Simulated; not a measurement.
## Geometry relaxation of CoSi16 (part 3 of 3)

The same run, continued: CoSi16 (defect cell, 17 atoms in the cell); DFT PBE, scalar-relativistic, plane waves, PAW, PAW set soft_1, spin-polarised; cutoff 420 eV, 2×2×2 k-mesh, Gaussian smearing of 0.02 eV, collinear spins. It belongs to a series of runs on one base structure; here: end point B relaxed.

Geometry of the input (Å; fractional positions):
```
0.0000  5.4300  5.4300
5.4300  0.0000  5.4300
5.4300  5.4300  0.0000
Si 0.0000  0.0000  0.0000
Si 0.1250  0.1250  0.1250
Si -0.0000  0.0000  0.5000
Si 0.1250  0.1250  0.6250
Si -0.0000  0.5000  0.0000
Si 0.1250  0.6250  0.1250
Si -0.0000  0.5000  0.5000
Si 0.1250  0.6250  0.6250
Si 0.5000  -0.0000  0.0000
Si 0.6250  0.1250  0.1250
Si 0.5000  0.0000  0.5000
Si 0.6250  0.1250  0.6250
Si 0.5000  0.5000  0.0000
Si 0.6250  0.6250  0.1250
Si 0.5000  0.5000  0.5000
Si 0.6250  0.6250  0.6250
Co 0.8165  0.8113  0.3029
```

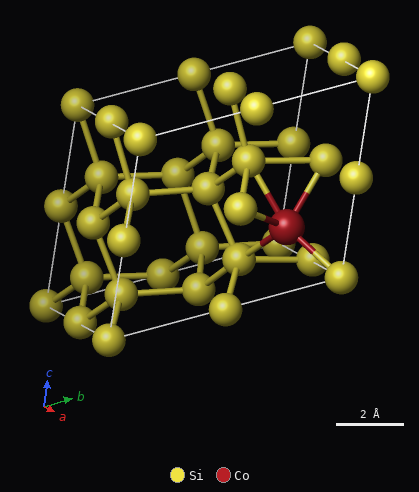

*The geometry at step 9 of the log (ball-and-stick view of the cell of the calculation, seen slightly off an axis).*

## Trajectory as extended XYZ, continued
```
17
Lattice="0.0000 5.4300 5.4300 5.4300 0.0000 5.4300 5.4300 5.4300 0.0000" Properties=species:S:1:pos:R:3:forces:R:3 step=6 energy=-15296.54553
Si    0.0089    0.0144    0.0015   -0.0454  -0.0356  -0.0615
Si    1.3474    1.3483    1.3505    0.0190   0.0171  -0.0261
Si    2.6988    2.6976   -0.0206    0.0055   0.0010  -0.0078
Si    4.0590    4.0537    1.3272    0.0140   0.0165   0.0157
Si    2.6860    0.0542    2.7688   -0.0010   0.0178   0.0183
Si    4.0000    1.4002    4.1115    0.0095   0.0558   0.0304
Si    5.4288    2.7185    2.7306   -0.0658  -0.0420  -0.0288
Si    6.7743    4.0657    4.0607    0.0210  -0.0335   0.0149
Si    0.0511    2.6866    2.7660    0.0144  -0.0040   0.0158
Si    1.3953    4.0049    4.1058    0.0668  -0.0002   0.0311
Si    2.7190    5.4293    2.7257   -0.0343  -0.0631  -0.0355
Si    4.0652    6.7735    4.0590   -0.0370   0.0194   0.0148
Si    2.8403    2.8506    5.5866   -0.0275  -0.0188   0.0054
Si    4.2192    4.2222    6.9425   -0.0384  -0.0392  -0.0451
Si    5.4752    5.4754    5.4019    0.0065   0.0071  -0.0112
Si    6.8128    6.8121    6.7300    0.0599   0.0501  -0.0140
Co    5.7687    5.7708    8.4912    0.0327   0.0518   0.0837
17
Lattice="0.0000 5.4300 5.4300 5.4300 0.0000 5.4300 5.4300 5.4300 0.0000" Properties=species:S:1:pos:R:3:forces:R:3 step=7 energy=-15296.54384 accepted=F
Si    0.0009    0.0088   -0.0025    0.0293   0.0255   0.0570
Si    1.3478    1.3446    1.3409   -0.0049  -0.0035   0.0812
Si    2.6922    2.6864   -0.0422   -0.0277  -0.0251  -0.0145
Si    4.0501    4.0416    1.3049    0.0083   0.0115  -0.0007
Si    2.6925    0.0703    2.7803   -0.0029  -0.0469  -0.0318
Si    3.9947    1.4239    4.1316    0.0400  -0.0351  -0.0780
Si    5.4083    2.7150    2.7186    0.0290   0.0325   0.0648
Si    6.7708    4.0561    4.0425    0.0033   0.0770  -0.0141
Si    0.0648    2.6878    2.7728   -0.0460  -0.0055  -0.0338
Si    1.4131    4.0015    4.1180   -0.0431   0.0457  -0.0800
Si    2.7159    5.4069    2.7092    0.0191   0.0302   0.0705
Si    4.0566    6.7643    4.0392    0.0738   0.0055  -0.0134
Si    2.8326    2.8536    5.6176    0.0429   0.0190  -0.0050
Si    4.2256    4.2286    6.9479    0.0486   0.0489   0.0383
Si    5.4769    5.4751    5.3875   -0.0517  -0.0551  -0.0194
Si    6.8090    6.8063    6.7307   -0.0610  -0.0544   0.0432
Co    5.7982    5.8075    8.5417   -0.0571  -0.0703  -0.0643
17
Lattice="0.0000 5.4300 5.4300 5.4300 0.0000 5.4300 5.4300 5.4300 0.0000" Properties=species:S:1:pos:R:3:forces:R:3 step=8 energy=-15296.54853
Si    0.0108    0.0203    0.0013   -0.0150  -0.0325  -0.0239
Si    1.3572    1.3522    1.3461    0.0070   0.0103  -0.0072
Si    2.7041    2.6972   -0.0342   -0.0003  -0.0011   0.0093
Si    4.0634    4.0534    1.3157   -0.0126   0.0096   0.0219
Si    2.6972    0.0657    2.7718    0.0027  -0.0010   0.0178
Si    3.9955    1.4198    4.1241   -0.0011   0.0182   0.0203
Si    5.4172    2.7183    2.7333   -0.0133  -0.0094  -0.0230
Si    6.7809    4.0650    4.0478    0.0112  -0.0138   0.0005
Si    0.0598    2.6900    2.7627   -0.0002   0.0005   0.0180
Si    1.4069    4.0031    4.1074    0.0043   0.0007   0.0293
Si    2.7179    5.4164    2.7227    0.0003  -0.0262  -0.0171
Si    4.0660    6.7726    4.0445   -0.0186   0.0140  -0.0008
Si    2.8194    2.8438    5.6132    0.0151  -0.0122  -0.0336
Si    4.2177    4.2202    6.9392    0.0006  -0.0006  -0.0196
Si    5.4692    5.4661    5.3870   -0.0001  -0.0017  -0.0057
Si    6.7972    6.7937    6.7371    0.0113   0.0356  -0.0222
Co    5.7695    5.7803    8.5191    0.0088   0.0095   0.0360
17
Lattice="0.0000 5.4300 5.4300 5.4300 0.0000 5.4300 5.4300 5.4300 0.0000" Properties=species:S:1:pos:R:3:forces:R:3 step=9 energy=-15296.54617 accepted=F
Si    0.0002    0.0023    0.0063    0.0547   0.0283   0.0214
Si    1.3422    1.3410    1.3577   -0.0066  -0.0154   0.0199
Si    2.6851    2.6881   -0.0217   -0.0230  -0.0095  -0.0242
Si    4.0425    4.0482    1.3222    0.0115   0.0143  -0.0360
Si    2.7019    0.0604    2.7768   -0.0243  -0.0242  -0.0499
Si    4.0062    1.4145    4.1219    0.0074  -0.0170  -0.0386
Si    5.4139    2.7166    2.7190    0.0585  -0.0058   0.0156
Si    6.7801    4.0540    4.0420   -0.0122   0.0501   0.0032
Si    0.0580    2.6955    2.7765   -0.0152   0.0004  -0.0281
Si    1.4098    4.0031    4.1235   -0.0148   0.0120  -0.0422
Si    2.7096    5.4160    2.7191   -0.0089   0.0456   0.0280
Si    4.0469    6.7800    4.0428    0.0727  -0.0231   0.0020
Si    2.8486    2.8458    5.6004   -0.0131   0.0129   0.0805
Si    4.2349    4.2323    6.9336   -0.0014  -0.0006   0.0194
Si    5.4752    5.4775    5.3693   -0.0071   0.0076   0.0199
Si    6.8039    6.8108    6.7202   -0.0462  -0.0548   0.0461
Co    5.7910    5.7920    8.5292   -0.0319  -0.0208  -0.0368
17
Lattice="0.0000 5.4300 5.4300 5.4300 0.0000 5.4300 5.4300 5.4300 0.0000" Properties=species:S:1:pos:R:3:forces:R:3 step=10 energy=-15296.54938
Si    0.0093    0.0131    0.0028   -0.0091  -0.0078  -0.0035
Si    1.3502    1.3509    1.3491    0.0036  -0.0031  -0.0007
Si    2.6986    2.6946   -0.0298   -0.0043   0.0066   0.0015
Si    4.0554    4.0537    1.3198    0.0055   0.0011  -0.0063
Si    2.6927    0.0616    2.7710    0.0058   0.0059   0.0049
Si    3.9996    1.4130    4.1189    0.0031   0.0049  -0.0071
Si    5.4194    2.7176    2.7267   -0.0162  -0.0013   0.0060
Si    6.7781    4.0621    4.0492    0.0043  -0.0059  -0.0024
Si    0.0581    2.6937    2.7668    0.0006   0.0070   0.0062
Si    1.4072    4.0029    4.1139    0.0118   0.0008  -0.0025
Si    2.7161    5.4196    2.7226   -0.0052  -0.0107   0.0080
Si    4.0630    6.7756    4.0459   -0.0046  -0.0010  -0.0001
Si    2.8327    2.8413    5.6047   -0.0023  -0.0044   0.0028
Si    4.2193    4.2237    6.9374    0.0014  -0.0064  -0.0036
Si    5.4707    5.4699    5.3857   -0.0027   0.0054  -0.0023
Si    6.7997    6.8015    6.7319    0.0109   0.0048  -0.0114
Co    5.7800    5.7834    8.5221   -0.0026   0.0041   0.0106
17
Lattice="0.0000 5.4300 5.4300 5.4300 0.0000 5.4300 5.4300 5.4300 0.0000" Properties=species:S:1:pos:R:3:forces:R:3 step=11 energy=-15296.54954
Si    0.0089    0.0124    0.0031    0.0009  -0.0041   0.0034
Si    1.3501    1.3499    1.3505    0.0022   0.0020  -0.0007
Si    2.6944    2.6956   -0.0308    0.0005  -0.0015   0.0000
Si    4.0539    4.0534    1.3171   -0.0009   0.0021   0.0004
Si    2.6971    0.0625    2.7704   -0.0021  -0.0007   0.0017
Si    4.0000    1.4155    4.1200   -0.0010   0.0052  -0.0033
Si    5.4162    2.7173    2.7256   -0.0006   0.0010   0.0012
Si    6.7782    4.0629    4.0443    0.0025  -0.0010   0.0002
Si    0.0603    2.6952    2.7693   -0.0021  -0.0008   0.0005
Si    1.4113    4.0024    4.1164    0.0019   0.0016  -0.0013
Si    2.7156    5.4173    2.7235    0.0023  -0.0024   0.0032
Si    4.0602    6.7781    4.0444    0.0011   0.0017  -0.0007
Si    2.8327    2.8390    5.6096    0.0009  -0.0041  -0.0010
Si    4.2230    4.2234    6.9359    0.0017   0.0034   0.0004
Si    5.4697    5.4707    5.3808   -0.0016  -0.0014  -0.0011
Si    6.7980    6.7986    6.7320   -0.0027   0.0016  -0.0010
Co    5.7804    5.7839    8.5266   -0.0028  -0.0027  -0.0018
17
Lattice="0.0000 5.4300 5.4300 5.4300 0.0000 5.4300 5.4300 5.4300 0.0000" Properties=species:S:1:pos:R:3:forces:R:3 step=12 energy=-15296.54956
Si    0.0090    0.0122    0.0033    0.0031  -0.0011   0.0019
Si    1.3505    1.3503    1.3504   -0.0008   0.0000   0.0007
Si    2.6954    2.6954   -0.0306   -0.0011  -0.0008   0.0003
Si    4.0538    4.0541    1.3174   -0.0004   0.0010  -0.0001
Si    2.6972    0.0631    2.7709   -0.0007  -0.0017  -0.0007
Si    4.0000    1.4165    4.1201   -0.0012   0.0025  -0.0012
Si    5.4157    2.7174    2.7256    0.0023  -0.0001   0.0005
Si    6.7792    4.0618    4.0439   -0.0003   0.0023  -0.0009
Si    0.0605    2.6962    2.7689   -0.0001  -0.0001   0.0003
Si    1.4122    4.0023    4.1168   -0.0002   0.0006   0.0003
Si    2.7154    5.4172    2.7241    0.0006  -0.0007   0.0013
Si    4.0606    6.7787    4.0436    0.0014   0.0007  -0.0008
Si    2.8321    2.8379    5.6109    0.0011  -0.0009  -0.0002
Si    4.2228    4.2241    6.9354    0.0016   0.0020   0.0002
Si    5.4693    5.4699    5.3791   -0.0003  -0.0011   0.0004
Si    6.7966    6.7976    6.7319   -0.0034   0.0009   0.0000
Co    5.7796    5.7834    8.5272   -0.0018  -0.0035  -0.0020
```

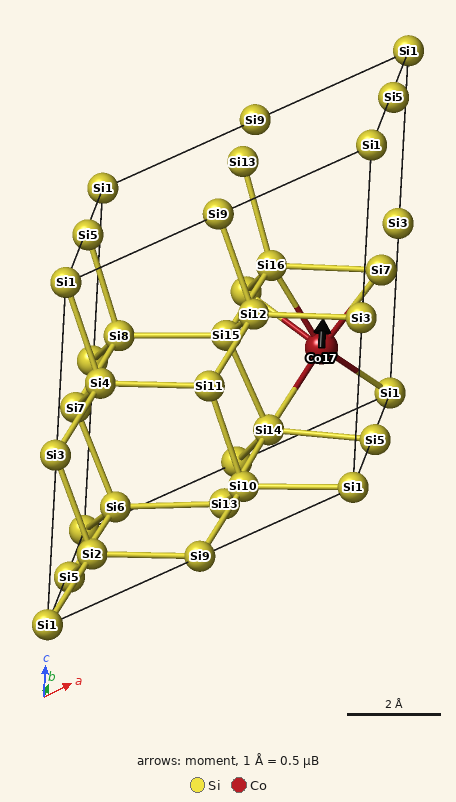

*Magnetic moments of the sites as black arrows (ball-and-stick view of the cell of the calculation, seen at an oblique angle; atoms are numbered from 1 in the order of the input); small moments hardly show. The run is collinear, so the axis drawn is arbitrary.*

Site moments: Co17 (0.34 μB). They are counted near the atoms and needn't add up to the moment of the cell.

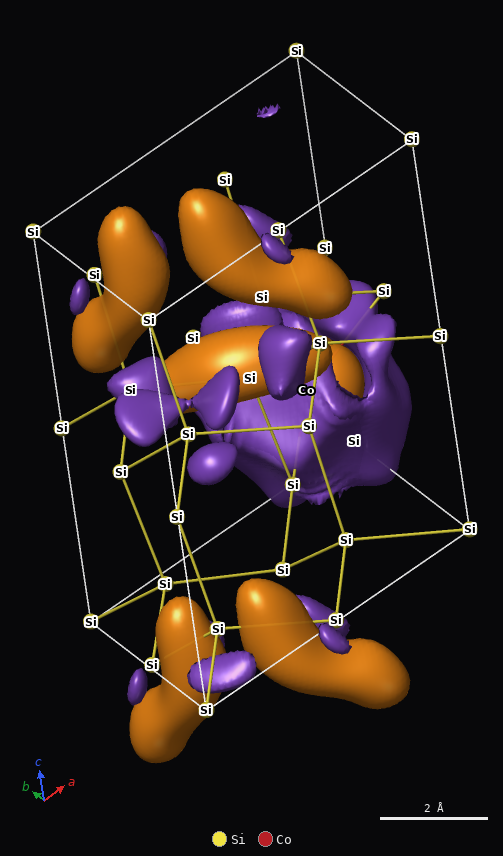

*Isosurfaces of the magnetisation density (up minus down) at +0.0008 (orange) and −0.0008 e/Å³ (purple), seen slightly off an axis. Sticks mark near contacts. The outline is the calculation cell.*

The largest spin moments sit on Co: +0.3 μB in one cell of 17 atoms: a single local moment. The cell of the calculation (17 atoms) carries 0.5 μB net. The plotted fields are those of the smooth pseudo-waves, so they aren't physical inside the PAW spheres.

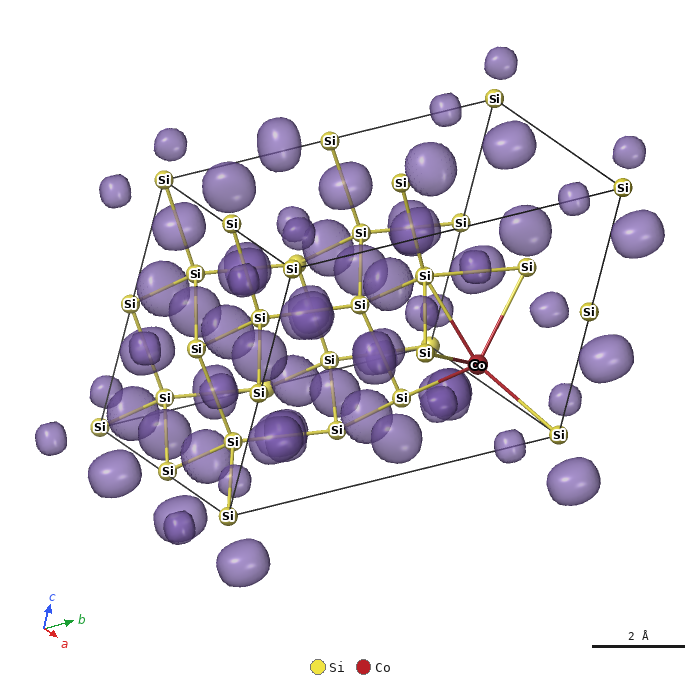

*Isosurface of the electron localisation function at 0.85 (purple), seen slightly off an axis. Core shells and regions of very low density are left out. Sticks mark near contacts. The outline is the calculation cell.*

Profiles from the grid: Co–Si (2.30 Å): the ELF is about 0.45 at the midpoint. Si–Si (2.31 Å): the ELF peaks at about 0.95 between the atoms, as expected for localised, shared-pair bonding.

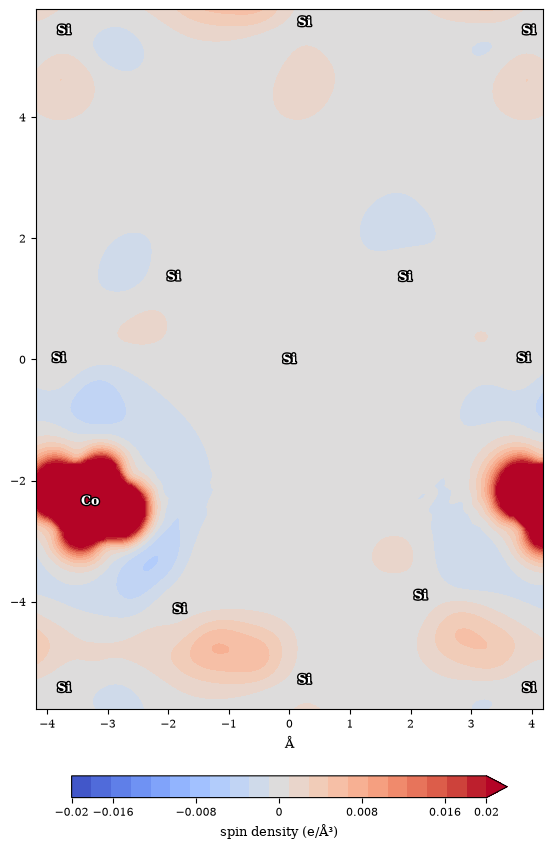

*Spin density on the (011̄) plane of the calculation cell.*

The largest spin moments sit on Co: +0.3 μB in one cell of 17 atoms: a single local moment. The cell of the calculation (17 atoms) carries 0.5 μB net.

## Results in brief

- outcome: converged
- electrons treated: 81
- free energy: −15296.5496 eV
- Fermi energy: 7.100 eV
- net moment of the cell: 0.50 μB
- integrated absolute moment: 0.65 μB
- final volume: 320.21 Å³
- largest force (length of the vector) at the end: 0.004 eV/Å
- wall time: 2.5 min (CPU time 4.9 min)
- peak memory: 0.74 GiB

## Remarks

The electronic state found may not be the lowest one. The k-point mesh may be coarse for a cell of this size, so the results may not be converged.

Hardware used: 2 threads of Arm Neoverse V1. The host was shared, and the program was a development build.
